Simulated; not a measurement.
## YI3 (model cell, started as ReO3 type): phonon inputs changed

Aim: a phonon run on YI3 (model cell, started as ReO3 type) at the usual settings, then tests of other inputs against it.

Program: an electronic-structure code. Level of theory: DFT LDA, scalar-relativistic, plane waves, PAW; PAW set soft_1. Results are calculated unless marked as measured.

The structure was built from a prototype and need not be the compound's stable phase.

## 1. Starting point

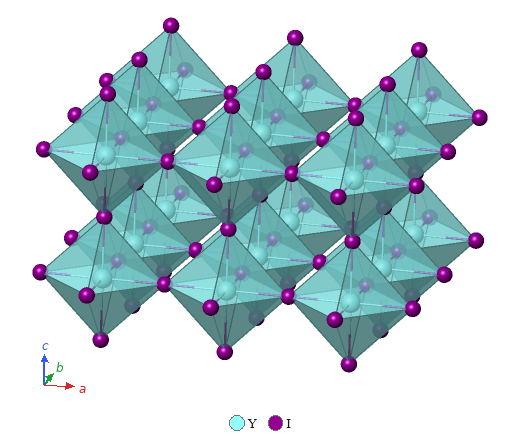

The cell as given, slightly off an axis (yttrium teal, iodine purple). 2×2×1 cells are drawn. Some periodic images of atoms are drawn too.

Structure file:

```cif
data_structure
_symmetry_space_group_name_H-M 'Pm-3m'
_symmetry_Int_Tables_number 221
_cell_length_a 5.8781
_cell_length_b 5.8781
_cell_length_c 5.8781
_cell_angle_alpha 90.000
_cell_angle_beta 90.000
_cell_angle_gamma 90.000
_cell_volume 203.11
loop_
_atom_site_label
_atom_site_type_symbol
_atom_site_symmetry_multiplicity
_atom_site_Wyckoff_symbol
_atom_site_fract_x
_atom_site_fract_y
_atom_site_fract_z
_atom_site_occupancy
Y1 Y 1 a 0.00000 0.00000 0.00000 1
I1 I 3 d 0.50000 0.00000 0.00000 1
```

## 2. Modes at Γ

The cell comes from relaxations at this level that are not shown. The zone centre comes first: it holds the modes that light can see, as far as symmetry allows. The response to a homogeneous field gives the Born charges and the dielectric tensor, and its change with displacement the Raman tensors.

input.yaml

```yaml
crystal:
  lattice:
    - [5.8781450796, 0.0, 0.0]
    - [0.0, 5.8781450796, 0.0]
    - [0.0, 0.0, 5.8781450796]
  atoms:
    - { symbol: "Y", position: [0.0, 0.0, 0.0] }
    - { symbol: I, position: [0.5, 0.0, 0.0] }
    - { symbol: I, position: [0.0, 0.5, 0.0] }
    - { symbol: I, position: [0.0, 0.0, 0.5] }
kpoints:
  mp_grid: { grid: [6, 6, 6] }
hamiltonian:
  xc: lda
  pseudopotentials: { kind: paw, paw: { folder: soft_1 }, xc_functional: pbe }
scf:
  occupations: { method: fixed }
output:
  eigenvalues: true
phonons:
  method: dfpt
  dielectric: true
  rigid_motions: translations
  raman: true
```

The run is started by

```sh
$ dft run input.yaml --threads 4 --pin off --max-ram 10240MiB --backend cpu --events-out ev --progress --plain --runs-dir out
```

Numbers of over 12 decimals in the logs are rounded to 6 here.

The log of the run:

```text
Engine: dft, aarch64-unknown-linux-gnu
Pseudopotentials: kind: paw
Pseudopotential: Y, paw, valence charge 11, recommended cutoff 420 eV (normal), soft_1/Y.paw
Pseudopotential: I, paw, valence charge 17, recommended cutoff 420 eV (normal), soft_1/I.paw
Functional definition: SPW92
  exchange = slater_x
  correlation = pw_c
Crystal: 4 atoms, lattice volume = 203.105 Å³
Basis set: ecut = 420 eV, 3911 PW (Γ), exchange–correlation on 80×80×80 points (8 copies of the dense FFT grid, shifted against one another)
Bands: 38, of which v1, the nominal top of the filled ones, is band 31 counted from 1 (30 counted from 0)
Symmetry: 48 space group operations
k-points: 80 of 216 (irreducible under 2 space group operations, time reversal used)
Non-local potential: Y, projectors of the file, l = 0: 3, l = 1: 2, l = 2: 2, l = 3: 1
Non-local potential: I, projectors of the file, l = 0: 2, l = 1: 2, l = 2: 2, l = 3: 1
PAW form: soft (Blöchl's): semilocal exchange-correlation on the pseudo side does not see the compensation charge
PAW frozen core: Y, regenerated for the run's functional, and the local potential with it (the file was generated under x = pbe(κ = 0.804, μ = 0.219515), c = pbe(β = 0.066725))
PAW frozen core: I, regenerated for the run's functional, and the local potential with it (the file was generated under x = pbe(κ = 0.804, μ = 0.219515), c = pbe(β = 0.066725))
PAW one-centre angular grid: Y, 590 points (default); XC on 64 Gauss nodes
PAW one-centre angular grid: I, 590 points (default); XC on 64 Gauss nodes
Initial density: superposition of atomic densities (chi_scale 0.1, normalization cell, long waves kept (reshape's long-wave potential 0.01 eV rms))
Initial wavefunctions: pseudopotential atomic-orbital guess
Functional: x = slater, c = lda
SCF iter   1: F=—  HF=-25820.071730 eV  |F-HF|=—  |Δ(HF+E_count)|=         —  Δρ=3.54e-2  dr2=8.22e0  ethr=3.10e-3  ⟨swp⟩=5.0  Hψ=10260  notcnv=0  defer=309
preconditioner: auto → Resta (q_TF=auto, 2.239 Å⁻¹)  ε∞=3.9  [insulator: Δε(μ)=0.041 eV  Ē_g=7.457 eV  n_scr=32 (ndim 8)  ℏωp=12.8 eV  f_vac=0.265  ε∞_Penn≈3.9]
SCF iter   2: F=—  HF=-25818.295195 eV  |F-HF|=—  |Δ(HF+E_count)|=    1.78e0  Δρ=6.85e-3  dr2=1.42e-1  ethr=3.10e-3  ⟨swp⟩=3.9  Hψ=5848  notcnv=0  defer=312
SCF iter   3: F=—  HF=-25818.301587 eV  |F-HF|=—  |Δ(HF+E_count)|=   6.39e-3  Δρ=3.93e-3  dr2=5.08e-2  ethr=2.28e-4  ⟨swp⟩=2.5  Hψ=4052  notcnv=0  defer=393
SCF iter   4: F=—  HF=-25818.299428 eV  |F-HF|=—  |Δ(HF+E_count)|=   2.16e-3  Δρ=6.43e-4  dr2=2.37e-3  ethr=8.20e-5  ⟨swp⟩=2.2  Hψ=4334  notcnv=0  defer=388
SCF iter   5: F=—  HF=-25818.299545 eV  |F-HF|=—  |Δ(HF+E_count)|=   1.16e-4  Δρ=2.73e-4  dr2=5.64e-4  ethr=3.83e-6  ⟨swp⟩=2.1  Hψ=4057  notcnv=0  defer=388
SCF iter   6: F=—  HF=-25818.299978 eV  |F-HF|=—  |Δ(HF+E_count)|=   4.33e-4  Δρ=8.52e-5  dr2=5.79e-5  ethr=9.10e-7  ⟨swp⟩=2.0  Hψ=3322  notcnv=0  defer=387
SCF iter   7: F=—  HF=-25818.300081 eV  |F-HF|=—  |Δ(HF+E_count)|=   1.04e-4  Δρ=2.67e-5  dr2=3.61e-6  ethr=9.34e-8  ⟨swp⟩=2.0  Hψ=3518  notcnv=0  defer=386
SCF iter   8: F=—  HF=-25818.300100 eV  |F-HF|=—  |Δ(HF+E_count)|=   1.89e-5  Δρ=5.85e-6  dr2=1.81e-7  ethr=5.82e-9  ⟨swp⟩=2.1  Hψ=3697  notcnv=0  defer=386
SCF iter   9: F=—  HF=-25818.300101 eV  |F-HF|=—  |Δ(HF+E_count)|=   8.21e-7  Δρ=1.69e-6  dr2=1.51e-8  ethr=2.92e-10  ⟨swp⟩=2.1  Hψ=3544  notcnv=0  defer=386
SCF iter  10: F=—  HF=-25818.300101 eV  |F-HF|=—  |Δ(HF+E_count)|=   5.22e-8  Δρ=2.61e-7  dr2=1.82e-10  ethr=2.43e-11  ⟨swp⟩=2.1  Hψ=3986  notcnv=0  defer=386
SCF iter  11: F=-25818.300101 eV  HF=-25818.300101 eV  |F-HF|=1.46e-11  |Δ(HF+E_count)|=  2.62e-10  Δρ=6.05e-8  dr2=1.29e-11  ethr=1.00e-12  ⟨swp⟩=17.8  Hψ=20146  notcnv=0
SCF 1 converged in 11 iterations: F = -25818.300101 eV  dr2 = 1.29e-11
  greatest PAW one-centre occupation: 0.999 electrons in one spin orbital (limit 2), on the I atom at site 2 (counted from 0), in its partial waves of l = 2
DFPT response loops at Γ: preconditioner auto → none (the input reference at scf.mixing.eps_inf says where Resta's filter doesn't serve); β = 0.50; Broyden in place of MSR1
── the response to a field inside a basis, on 8×8×8 k-points: an SCF that follows is theirs, and a resumed run solves both again ──
Bands: 32, of which v1, the nominal top of the filled ones, is band 31 counted from 1 (30 counted from 0)
k-points: 20 of 512
Initial density: handed on by an earlier stage of this run
Initial wavefunctions: pseudopotential atomic-orbital guess (no wavefunctions were taken with the density)
Eigensolver: Dense (20 Hₖ)
SCF iter   1: F=—  HF=-25818.245916 eV  |F-HF|=—  |Δ(HF+E_count)|=         —  Δρ=9.84e-5  dr2=5.91e-6  ethr=1.00e-1
preconditioner: auto → Resta (q_TF=auto, 2.239 Å⁻¹)  ε∞=4.4  [insulator: Δε(μ)=2.058 eV  Ē_g=6.922 eV  n_scr=32 (ndim 8)  ℏωp=12.8 eV  f_vac=0.281  ε∞_Penn≈4.4]
SCF iter   2: F=—  HF=-25818.245915 eV  |F-HF|=—  |Δ(HF+E_count)|=   2.77e-7  Δρ=5.25e-5  dr2=2.39e-6  ethr=9.54e-9
SCF iter   3: F=—  HF=-25818.245916 eV  |F-HF|=—  |Δ(HF+E_count)|=   5.42e-7  Δρ=7.85e-6  dr2=1.31e-7  ethr=3.86e-9
SCF iter   4: F=—  HF=-25818.245916 eV  |F-HF|=—  |Δ(HF+E_count)|=   1.08e-8  Δρ=2.10e-6  dr2=1.80e-8  ethr=2.11e-10
SCF iter   5: F=—  HF=-25818.245916 eV  |F-HF|=—  |Δ(HF+E_count)|=   8.59e-9  Δρ=4.34e-7  dr2=1.44e-9  ethr=2.91e-11
SCF iter   6: F=—  HF=-25818.245916 eV  |F-HF|=—  |Δ(HF+E_count)|=   1.91e-9  Δρ=1.65e-7  dr2=2.47e-10  ethr=2.33e-12
SCF iter   7: F=-25818.245916 eV  HF=-25818.245916 eV  |F-HF|=6.18e-11  |Δ(HF+E_count)|=  6.62e-10  Δρ=4.95e-8  dr2=1.28e-11  ethr=1.00e-12
SCF 1 converged in 7 iterations: F = -25818.245916 eV  dr2 = 1.28e-11
DFPT response loops at Γ: mixed as the last ones told, above
DFPT response loops at Γ: mixed as the last ones told, above
SCF converged after 11 iterations
Free energy (F): -25818.300101 eV
Harris-Foulkes:  -25818.300101 eV  (|F-HF|=1.46e-11)
Internal energy: -25818.300101 eV  (E = F + TS)
E sigma→0 (E₀):  -25818.300101 eV
Fermi energy:    2.634206 eV
--- Per-component energies (eV) ---
  E_band       = -1468.724250
  E_kinetic    = 796.742856
  E_local      = -9145.841047  (includes V_loc(G=0)·N_el)
  E_nonlocal   = 397.683603
  E_hartree    = 4032.323675
  E_xc         = -499.091226
  E_vxc        = -538.465623  (∫ρ·V_xc dr)
  E_paw        = -16600.188969  (= ΣΔE_a)
  E_vpaw       = -1043.483974  (= ΣTr[D̂ρ^β])
  E_aug_tail   = -0.007406  (compensation charges beyond the density's cutoff)
  E_ewald      = -4802.594744
  E_core_change = 2.673157  (= ΣΔE_core)
  E_smearing   = -0.000000  (= −TS)
  E_closure    = 0.000000  (closes the sum)
  Σ components = -25818.300101   (vs F -25818.300101, Δ=0.00e0)
--- Band table (eV; the first three rows and the last of 80) ---
  k-point 0: bands = [... 27 lower, 1.8269, 2.1021, 2.1021, 2.1021, 4.5603, 4.5603, 4.5603, 5.9685, ... 3 higher]
  k-point 1: bands = [... 27 lower, 1.7334, 1.7868, 2.0341, 2.0341, 4.5677, 4.9165, 4.9165, 5.9696, ... 3 higher]
  k-point 2: bands = [... 27 lower, 1.3219, 1.7098, 2.0060, 2.0060, 4.5828, 5.6161, 5.6161, 5.9716, ... 3 higher]
  k-point 79: bands = [... 27 lower, 0.1636, 2.6342, 2.6342, 2.6342, 6.5699, 6.5699, 6.5699, 7.6485, ... 3 higher]
--- Phonons (Γ-DFPT): 3 representative perturbations + reference, on 80 of 216 k-points (Σ response iterations 9) ---
  k mesh reduced under 2 symmetry operations, with k and −k counted as one. Each operation leaves every solved perturbation unchanged. A smaller set is not considered because the run solves the response to a homogeneous field
  ASR residual: 7.526e-5 → 0.000e0 eV/Å²; symmetrization residual: 3.812e-5 eV/Å²
  ASR residual per site (eV/Å²): 7.53e-5 4.99e-5 4.99e-5 4.99e-5
  Γ frequencies (cm⁻¹): 0.00 0.00 0.00 25.45 25.45 25.45 38.40 38.40 38.40 153.89 153.89 153.89
  ε∞ (high-frequency dielectric tensor):
        4.411738     0.000000     0.000000
        0.000000     4.411738     0.000000
        0.000000     0.000000     4.411738
  ε⁰ (static dielectric tensor: ions relaxed, cell fixed):
       14.994766    -0.000000     0.000000
       -0.000000    14.994766     0.000000
        0.000000     0.000000    14.994766
  ε⁰ − ε∞ (ionic part):
       10.583029    -0.000000     0.000000
       -0.000000    10.583029     0.000000
        0.000000     0.000000    10.583029
  softest optical mode at Γ: 25.45 cm⁻¹; the repairs (sum rule, projections) moved no ω² at Γ by more than (1.28 cm⁻¹)²
  Born effective charges Z* (e; rows j = field, columns β = displacement):
    site 0:
         4.93822    0.00000   -0.00000
        -0.00000    4.93822   -0.00000
         0.00000    0.00000    4.93822
    site 1:
        -3.96627   -0.00000    0.00000
         0.00000   -0.48598    0.00000
         0.00000   -0.00000   -0.48598
    site 2:
        -0.48598   -0.00000   -0.00000
         0.00000   -3.96627   -0.00000
         0.00000    0.00000   -0.48598
    site 3:
        -0.48598    0.00000   -0.00000
        -0.00000   -0.48598   -0.00000
         0.00000   -0.00000   -3.96627
  Z* charge neutrality: 3.124e-4 e pre-enforcement
  solved inside a basis spanned on kpoints, on 8×8×8 k-points: ε∞ is read to err by 1.4e-2, Z* by 1.8e-2 e (field_mesh: kpoints solves on kpoints); Z* is corrected for what the basis lacks
  Raman tensors (in the event stream and the table raman_tensors.tsv): an entry may err by 2.1e-2 Å², one of the second-order susceptibility by 2.9e-18 pm/V (basis, points and sum rule); their sum over the sites missed zero by 5.219e-20 Å² ahead of its enforcement
  optical modes at Γ without the LO–TO term, one row a degenerate level:
      ω (cm⁻¹)  modes    IR ((D/Å)²/amu)  static Raman (Å⁴/amu)  depolarisation
         25.45      3             0.0000                 0.0000               —
         38.40      3             2.9069                 0.0000               —
        153.89      3            24.9147                 0.0000               —
  optical modes at Γ + LO–TO along q̂ = [1.0000, 0.0000, 0.0000]:
      ω (cm⁻¹)  modes    IR ((D/Å)²/amu)  static Raman (Å⁴/amu)  depolarisation
         25.45      3             0.0000                 0.0000               —
         38.40      2             1.9380                 0.0000               —
         51.61      1             0.2505                 0.0000               —
        153.89      2            16.6098                 0.0000               —
        211.11      1             9.0234                 0.0000               —
  optical modes at Γ + LO–TO along q̂ = [0.0000, 1.0000, 0.0000]:
      ω (cm⁻¹)  modes    IR ((D/Å)²/amu)  static Raman (Å⁴/amu)  depolarisation
         25.45      3             0.0000                 0.0000               —
         38.40      2             1.9380                 0.0000               —
         51.61      1             0.2505                 0.0000               —
        153.89      2            16.6098                 0.0000               —
        211.11      1             9.0234                 0.0000               —
  optical modes at Γ + LO–TO along q̂ = [0.0000, 0.0000, 1.0000]:
      ω (cm⁻¹)  modes    IR ((D/Å)²/amu)  static Raman (Å⁴/amu)  depolarisation
         25.45      3             0.0000                 0.0000               —
         38.40      2             1.9380                 0.0000               —
         51.61      1             0.2505                 0.0000               —
        153.89      2            16.6098                 0.0000               —
        211.11      1             9.0234                 0.0000               —
```

Elapsed: 4.5 min, on 4 threads of Arm Neoverse V2, shared host; peak memory 2.4 GiB; 18 min of CPU time.

Reading the cycles: dr2 is the Hartree energy of the density residual (eV), the measure of convergence; HF is the Harris–Foulkes estimate of the energy, which meets the free energy F at convergence.

Numbers from this step:

```
gap on the k-mesh                                       : 1.926 eV
volume per atom                                         : 50.78 Å³
sum-rule residual before enforcement                    : 7.53e-5 eV/Å²
miss of the charge sum rule                             : 3.12e-4 e
estimated error of the dielectric tensor                : 0.01420
estimated error of the Born charges                     : 0.01785 e
point group                                             : m-3m
highest optical mode at the zone centre (no LO-TO term) : 153.9 cm⁻¹
lowest optical zone-centre mode                         : 25.45 cm⁻¹
mean high-frequency dielectric constant                 : 4.412
largest Born charge (third of the trace)                : 4.938 e
mean static dielectric constant                         : 14.99
top of the zone-centre spectrum with the field          : 211.1 cm⁻¹
```

Without the LO-TO term. Patterns of degenerate modes are one choice out of their space. Modes at Γ, with each element's share of the kinetic energy:

```
mode  frequency (cm⁻¹)  symmetry  Y %  I %
   1               0.0  acoustic   19   81
   2               0.0  acoustic   19   81
   3               0.0  acoustic   19   81
   4              25.4       T2u    0  100
   5              25.4       T2u    0  100
   6              25.4       T2u    0  100
   7              38.4       T1u   37   63
   8              38.4       T1u   37   63
   9              38.4       T1u   37   63
  10             153.9       T1u   44   56
  11             153.9       T1u   44   56
  12             153.9       T1u   44   56
```

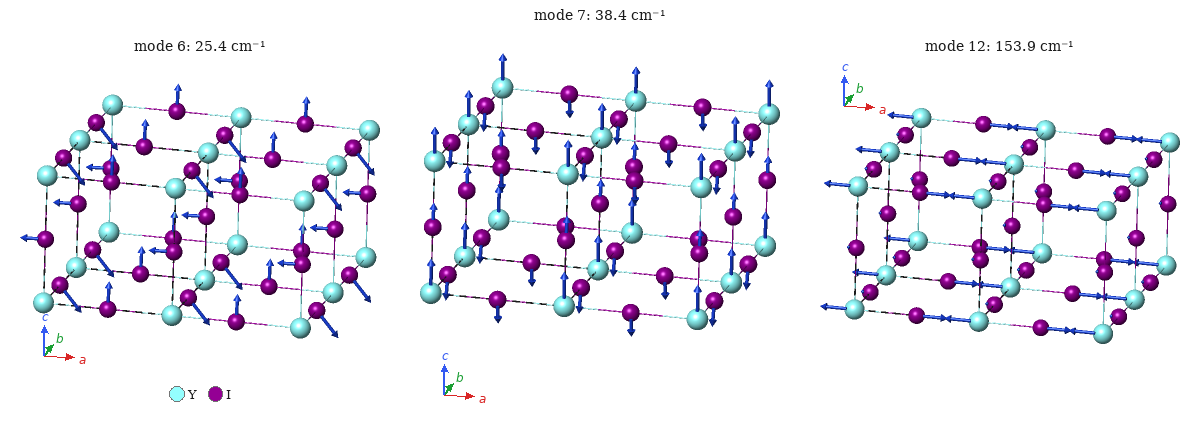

Displacement patterns of modes 6, 7 and 12 at Γ; arrows are exaggerated. 2×2×1 cells are drawn. Some periodic images of atoms are drawn too.

Before it was imposed, the acoustic sum rule was missed by 7.5e-5 eV/Å² and the charge sum rule by 3.1e-4 e. Small misses are needed for a sound result but don't prove that mesh and cutoff are converged. The lowest optical mode is real, 25.4 cm⁻¹.

## 3. Response at finite wavevector

Stability and thermal properties need the whole zone. Linear response on a 2×2×2 q mesh gives force constants as far as a supercell of that size would, and the tensors from the zone-centre run are typed in so that the long-range dipole term is interpolated apart.

input.yaml, the sections that differ from step 2:

```yaml
phonons:
  method: dfpt
  qmesh: [2, 2, 2]
  temperatures: { t_max: 1000, t_step: 50 }
  qpath:
    path:
      - [[0.0, 0.0, 0.0], [0.0, 0.5, 0.0], [0.5, 0.5, 0.0], [0.0, 0.0, 0.0], [0.5, 0.5, 0.5], [0.0, 0.5, 0.0]]
      - [[0.5, 0.5, 0.5], [0.5, 0.5, 0.0]]
    npoints: 10
  non_analytic_term:
    high_frequency_dielectric_tensor: [[4.4117, 0.0, 0.0], [0.0, 4.4117, 0.0], [0.0, 0.0, 4.4117]]
    born_effective_charges:
      - { species: "Y", tensor: [[4.9382, 0.0, 0.0], [0.0, 4.9382, 0.0], [0.0, 0.0, 4.9382]] }
      - { species: I, tensor: [[-3.9663, 0.0, 0.0], [0.0, -0.486, 0.0], [0.0, 0.0, -0.486]] }
      - { species: I, tensor: [[-0.486, 0.0, 0.0], [0.0, -3.9663, 0.0], [0.0, 0.0, -0.486]] }
      - { species: I, tensor: [[-0.486, 0.0, 0.0], [0.0, -0.486, 0.0], [0.0, 0.0, -3.9663]] }
    source: "zone-centre run at this cell"
# crystal, kpoints, hamiltonian, scf, output: as in step 2
```

The log of the run:

```text
[...]
Crystal: 4 atoms, lattice volume = 203.105 Å³
Basis set: ecut = 420 eV, 3911 PW (Γ), exchange–correlation on 80×80×80 points (8 copies of the dense FFT grid, shifted against one another)
Bands: 38, of which v1, the nominal top of the filled ones, is band 31 counted from 1 (30 counted from 0)
Symmetry: 48 space group operations
k-points: 20 of 216
[...]
SCF iter   1: F=—  HF=-25820.071677 eV  |F-HF|=—  |Δ(HF+E_count)|=         —  Δρ=3.54e-2  dr2=8.22e0  ethr=3.10e-3  ⟨swp⟩=5.0  Hψ=2563  notcnv=0  defer=77
[...]
SCF iter  12: F=-25818.300101 eV  HF=-25818.300101 eV  |F-HF|=0.00e0  |Δ(HF+E_count)|=    0.00e0  Δρ=1.38e-8  dr2=6.44e-13  ethr=1.00e-12  ⟨swp⟩=16.6  Hψ=4699  notcnv=0
SCF 1 converged in 12 iterations: F = -25818.300101 eV  dr2 = 6.44e-13
[...]
NSCF: frozen V_eff on 20 k-points
[...]
DFPT response loops at q = (0, 0, 0) (fractional): preconditioner auto → none (the input reference at scf.mixing.eps_inf says where Resta's filter doesn't serve); β = 0.50; Broyden in place of MSR1
[...]
SCF converged after 12 iterations
Free energy (F): -25818.300101 eV
[...]
Internal energy: -25818.300101 eV  (E = F + TS)
E sigma→0 (E₀):  -25818.300101 eV
Fermi energy:    2.634206 eV
[...]
--- Band table (eV; the first three rows and the last of 20) ---
  k-point 0: bands = [... 27 lower, 1.8269, 2.1021, 2.1021, 2.1021, 4.5603, 4.5603, 4.5603, 5.9685, ... 3 higher]
  k-point 1: bands = [... 27 lower, 1.7334, 1.7868, 2.0341, 2.0341, 4.5677, 4.9165, 4.9165, 5.9696, ... 3 higher]
  k-point 2: bands = [... 27 lower, 1.3219, 1.7098, 2.0060, 2.0060, 4.5828, 5.6161, 5.6161, 5.9716, ... 3 higher]
  k-point 19: bands = [... 27 lower, 0.1636, 2.6342, 2.6342, 2.6342, 6.5699, 6.5699, 6.5699, 7.6485, ... 3 higher]
--- Phonons (Γ-DFPT): 3 representative perturbations + reference (Σ response iterations 9) ---
  ASR residual: 4.386e-5 → 0.000e0 eV/Å²; symmetrization residual: 3.551e-5 eV/Å²
  ASR residual per site (eV/Å²): 4.39e-5 1.15e-5 1.15e-5 1.15e-5
[...]
--- Phonons (arbitrary-q DFPT): 4 irreducible q on the 2×2×2 mesh ---
  q = [0.0000, 0.0000, 0.0000] (star 1, of the zone-centre solve; hermiticity 1.16e-5, symmetrization 2.74e-11): 0.00 0.00 0.00 25.45 25.45 25.45 38.40 38.40 38.40 153.89 153.89 153.89
  q = [0.0000, 0.0000, -0.5000] (star 3, 7 solved perturbations in 400 linear systems a pass and spin channel, the states on 64 of 216 k-point pairs; hermiticity 1.01e-5, symmetrization 3.91e-8): 18.25 18.25 27.32 33.88 33.88 34.28 39.04 39.04 147.87 154.09 154.09 166.12
[...]
sum rule: each row above includes the acoustic sum rule's correction from the zone centre's row sums; it moved no ω² by more than (0.37 cm⁻¹)²
  mesh force constants: q→R imaginary residual 2.02e-41; ASR residual 4.386e-5 → 0.000e0 eV/Å²; symmetrization residual 4.441e-15 eV/Å²
  interpolated dispersion: 63 rows × 12 modes
  density of states and harmonic sums: on the 12×12×12 q-mesh, interpolated from the force constants of a 2×2×2 supercell (with the dipole–dipole term of supplied tensors)
  largest difference from the sums on the solved wave vectors: F 9.83e-2 eV, S 1.29e-4 and C_V 3.03e-5 eV/K
  zero-point energy: 0.057766 eV/cell   skipped modes (ω ≤ 0): 75, of them read as no rigid motion or as one in doubt: 72 (7.708e-1 modes/cell left out, lowest -23.51 cm⁻¹)   left out of the sums: 6.44e-2 of the cell's modes: C_V's classical limit lies that fraction below 3 k_B per atom; for a crystal, a wire or a layer, F and S can be off by more, and a phonons.interpolated_qmesh denser along its periods is the remedy for the sampling
```

It took 3.1 min on 4 threads; peak memory 1.4 GiB; 12 min of CPU time.

This step gave:

```
sum-rule residual before enforcement                    : 4.39e-5 eV/Å²
lowest frequency on the path                            : -23.51 cm⁻¹
highest frequency on the path or at a solved wavevector : 211.1 cm⁻¹
lowest mode on the q mesh (acoustic modes at Γ apart)   : -23.51 cm⁻¹
```

Frequencies (cm⁻¹) solved at each irreducible wavevector; negative means imaginary. Frequencies by wavevector, by row:

```
q in reciprocal lattice units  star  mode 1  mode 2  mode 3  mode 4  mode 10  mode 11  mode 12
                        0 0 0     1       0       0       0    25.4    153.9    153.9    153.9
                     0 0 -0.5     3    18.2    18.2    27.3    33.9    154.1    154.1    166.1
                  0 -0.5 -0.5     3   -23.5    31.1    31.1    33.9    154.3    167.8    167.8
               -0.5 -0.5 -0.5     1   -23.4   -23.4   -23.4    49.7    170.3    170.3    170.3
```

Symmetry leaves 4 wavevectors to solve. The lowest mode among them, the acoustic zeros apart, lies at q = (0, -0.5, -0.5) and is imaginary, 23.5i cm⁻¹, so the energy falls along it.

(Part 1 of 2 ends here.)

[Logs are printed without paths, hosts, clocks, repeated set-up lines and the standing remarks that a program may print on its own settings, such as how far it seeks lower states.]

[Hosts, paths, dates, database ids (printed as entryN), source tags and the programs' standing remarks are cut or masked in the printed files.]
